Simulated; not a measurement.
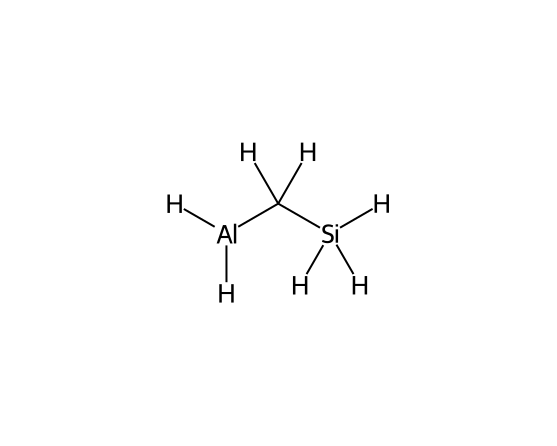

Simulated data, not a measurement (program: the program).

2D structure.

Transcribe the drawing into SMILES.

Answer. [AlH2][CH2][SiH3]

What is the molecular formula?

Answer. CH7AlSi.

An optimisation with PBE0-D4/def2-TZVP gave a structure of which point group?

Answer. Cs.

Timing: the PBE0-D4/def2-TZVP relaxation behind this (10 atoms in its input) took 17 s (wall time) on 2 threads of Arm Neoverse V2. The host was shared, and the program was a development build.
